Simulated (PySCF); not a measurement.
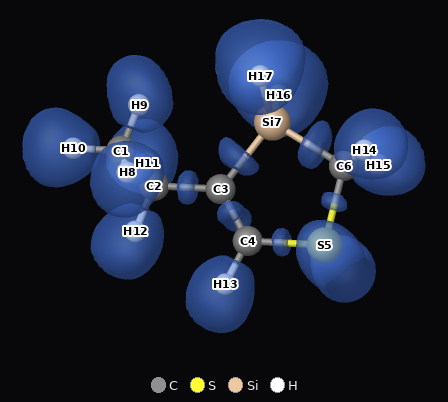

Figure. C5H10SSi. Isosurface of the electron localisation function at 0.85 (blue), seen across its widest extent. Only the valence region is drawn (cores and ρ < 0.01 e/Å³ removed).

Geometry: GFN2-xTB.

All numbers below come from PySCF 2.14.0, PBE0/pcSseg-1, SCF density, gas phase, non-relativistic.

```xyz
17

C    -2.3793   -0.1324    0.1587
C    -1.3369   -0.4046   -0.9238
C     0.0535   -0.3263   -0.3677
C     0.8328   -1.4071   -0.2522
S     2.4411   -1.3262    0.4057
C     2.5112    0.4635    0.7516
Si    0.8447    1.2570    0.2462
H    -2.2931   -0.8667    0.9564
H    -2.2332    0.8580    0.5835
H    -3.3826   -0.1882   -0.2575
H    -1.4461    0.3379   -1.7187
H    -1.5121   -1.3925   -1.3568
H     0.5501   -2.4039   -0.5560
H     2.7306    0.5689    1.8107
H     3.3581    0.8560    0.1949
H     1.0471    2.2576   -0.8070
H     0.2072    1.8609    1.4212
```

### Where are the electrons localised?

At this value the surface marks out three regions between bonded C–C atoms (shared pairs), two regions between bonded C–S atoms (shared pairs), two regions between bonded C–Si atoms (shared pairs), ten regions around hydrogen nuclei and one lobe on S, pointing away from the bonds (lone pairs, which may merge into one lobe). Profiles from the grid: C–C (1.34 Å): the ELF peaks at about 0.90 between the atoms: a short, multiple covalent bond. C–S (1.74 Å): the ELF peaks at about 0.95 between the atoms: a covalent bond.

Cost: the PBE0/pcSseg-1 NMR shielding run behind this (17 atoms in its input) took 64 s on one thread of Arm Neoverse N1, with a peak memory of 0.83 GiB. The host was shared with other jobs, which can slow a run.
